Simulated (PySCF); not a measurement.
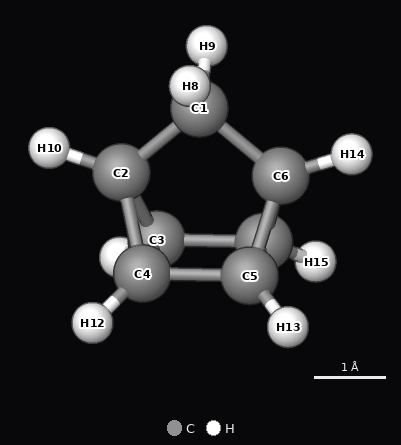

Figure 1. The input geometry (ball-and-stick view, seen at a tilt; atoms are numbered from 1 in the order of the input). Bond lengths as drawn: C–C 1.50 to 1.53 Å and C–H 1.07 to 1.09 Å.

**Excited-state calculation, with input and output: C7H8**

System: C7H8.
Method: TDDFT PBE0/def2-SVPD, vertical, gas phase, core orbitals frozen in the response (PySCF 2.14.0).

The geometry comes from this level: GFN2-xTB.

The program's output
```
coarse grid: 12568 points
cycle   1  E = -270.8838959745  dE =  1.523e+00  |g| = 3.404e-01  |ddm| = 9.601e+00
cycle   2  E = -270.8687751764  dE =  1.512e-02  |g| = 4.445e-01  |ddm| = 1.519e+00
cycle   3  E = -270.9189070990  dE = -5.013e-02  |g| = 3.167e-02  |ddm| = 1.168e+00
cycle   4  E = -270.9190858364  dE = -1.787e-04  |g| = 1.132e-02  |ddm| = 2.299e-01
cycle   5  E = -270.9191110084  dE = -2.517e-05  |g| = 4.693e-03  |ddm| = 4.831e-02
cycle   6  E = -270.9191163068  dE = -5.298e-06  |g| = 4.757e-04  |ddm| = 1.457e-02
final grid: 121432 points
cycle   7  E = -270.9597291795  dE = -3.712e-05  |g| = 8.595e-03  |ddm| = 2.053e-01
cycle   8  E = -270.9597143724  dE =  1.481e-05  |g| = 1.176e-02  |ddm| = 5.117e-02
cycle   9  E = -270.9597484716  dE = -3.410e-05  |g| = 3.437e-04  |ddm| = 3.499e-02
cycle  10  E = -270.9597484967  dE = -2.514e-08  |g| = 1.408e-04  |ddm| = 2.041e-03
cycle  11  E = -270.9597485010  dE = -4.308e-09  |g| = 3.798e-05  |ddm| = 4.551e-04
cycle  12  E = -270.9597485013  dE = -3.369e-10  |g| = 4.185e-06  |ddm| = 1.689e-04
```

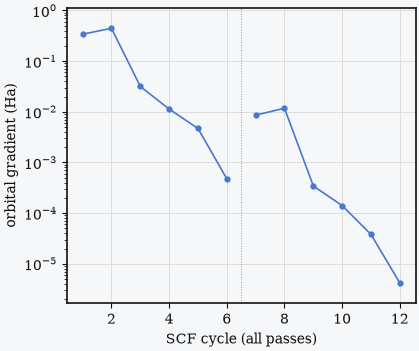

Figure 2. Convergence of the self-consistent field: orbital gradient against the SCF cycle. The dotted line marks the change from a coarse to the final integration grid. The first 6 cycles use a coarse grid, the final grid takes over at cycle 7, and the field converges after 12 cycles in all.

```
converged SCF energy = -270.9597485013

Static polarisability (au): isotropic 66.940, principal 63.314 67.769 69.736

Singlet excitations
state   eV       nm        f      main configurations
  1   6.2518    198.3   0.00038   H->L 0.98
  2   6.6375    186.8   0.00000   H->L+1 0.98
  3   6.9752    177.8   0.00213   H->L+2 0.97
  4   7.1034    174.5   0.00659   H->L+3 0.96
  5   7.5113    165.1   0.00000   H-1->L 0.97
  6   7.5732    163.7   0.01928   H->L+4 0.95

Triplet excitations (Tamm-Dancoff, eV): 6.1282 6.1578
```

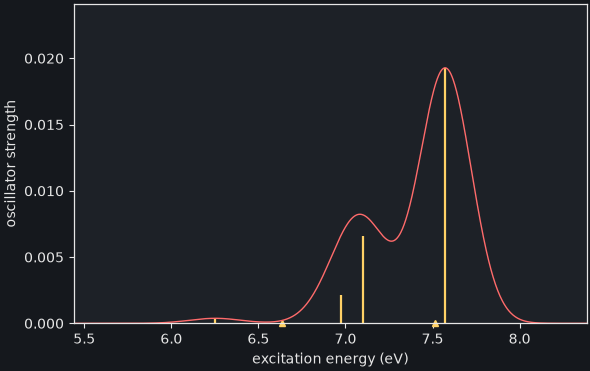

Figure 3. Computed excitations as sticks (degenerate states added up, dark ones marked on the axis), with a Gaussian envelope of 0.35 eV full width at half maximum, scaled to the tallest. Of the 6 states the lowest lies at 6.25 eV (f = 0.000); the strongest line is at 7.57 eV, or 164 nm (f = 0.019).

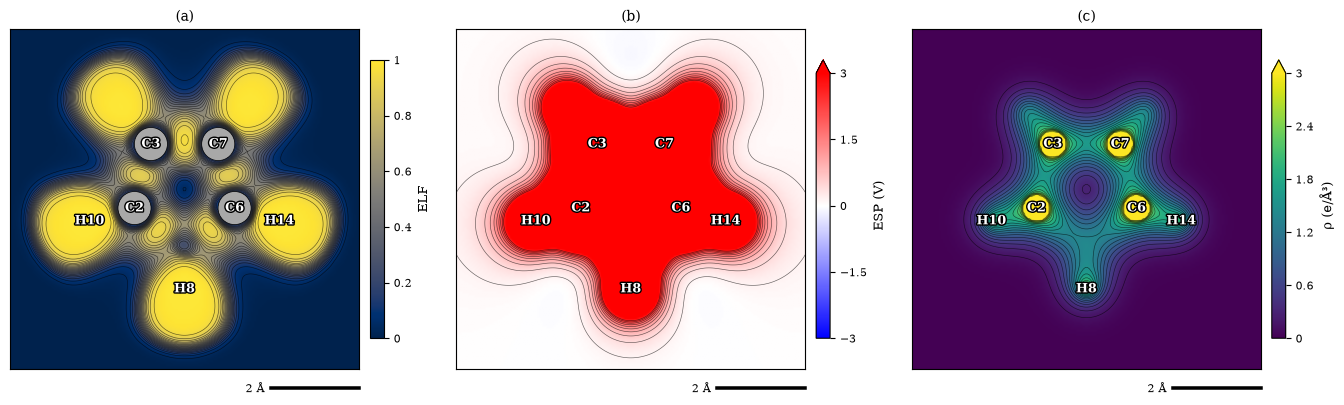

Figure 4. (a) electron localisation function; (b) electrostatic potential; (c) electron density on the plane of atoms C3, C7 and C6. Grey discs, where drawn, cover atomic cores. Atoms in the plane: C and H. C–H (1.08 Å): ρ at the midpoint is about 2 e/Å³; the ELF climbs to about 1 towards the hydrogen, as it does in any bond to H (a covalent bond by its length). The potential has no marked negative region in this plane.

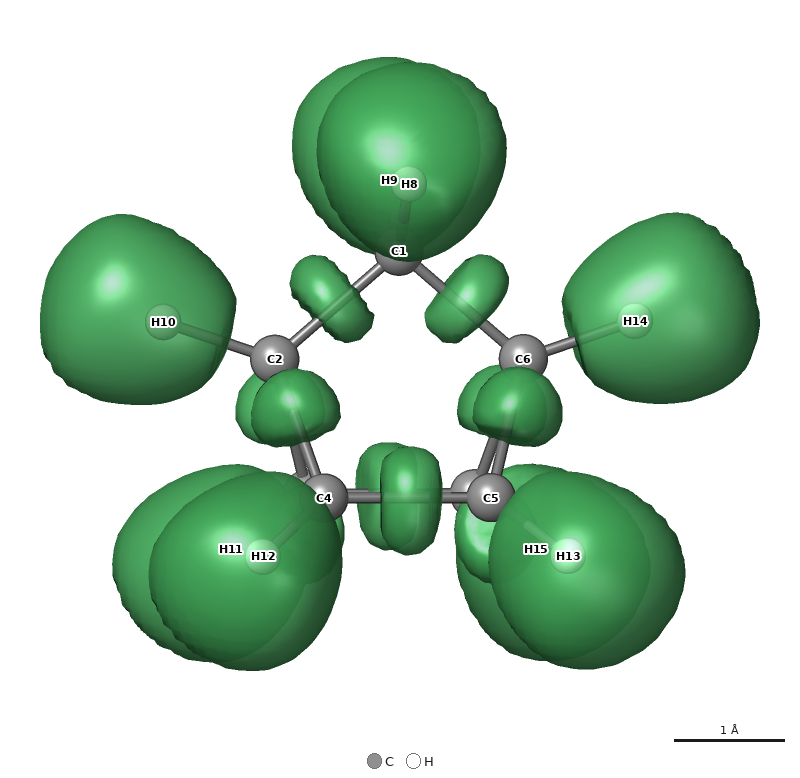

Figure 5. Isosurface of the ELF at 0.8 (green), seen face on. Core shells and regions of very low density are left out. Values along some short contacts: C–C (1.50 Å): the ELF peaks at about 0.85 between the atoms, which marks a covalent bond.

The run was set up as follows.

Input file
```
{"job": {"kind": "uv", "xc": "PBE0", "basis": "def2-SVPD", "nstates": 6, "ntriplets": 2}, "charge": 0, "multiplicity": 1}
C      1.450844    -0.090522     0.143283
C      0.443773    -1.103985    -0.332824
C     -0.872953    -0.920085     0.372753
C     -0.701828    -0.428541    -1.037376
C     -0.661639     1.017405    -0.528787
C      0.503300     1.045842     0.423657
C     -0.832688     0.525815     0.881667
H      2.181151     0.160286    -0.627624
H      1.976610    -0.420814     1.040563
H      0.759034    -2.089532    -0.638523
H     -1.482179    -1.712399     0.768717
H     -1.151711    -0.762995    -1.954600
H     -1.079023     1.874081    -1.026518
H      0.871898     1.988674     0.796904
H     -1.409002     0.924759     1.696799
```

The first line tells a small driver script what to run in PySCF; the rest is the geometry in Å.

Run as:
```bash
OMP_NUM_THREADS=1 python <driver script> task.json out
```

Key numbers

| quantity | value |
| --- | --- |
| outcome | converged |
| total energy | −270.959749 hartree |
| HOMO | −6.44 eV |
| LUMO | 0.96 eV |
| dipole moment | 0.01 D |
| mean polarisability | 66.94 a.u. |
| lowest singlet excitation | 6.25 eV |
| hardware | 1 CPU thread, shared host |
| wall time | 21 s |
| peak memory | 0.85 GiB |

Hardware used: one thread of AMD EPYC 9R14. The machine was shared with other jobs.
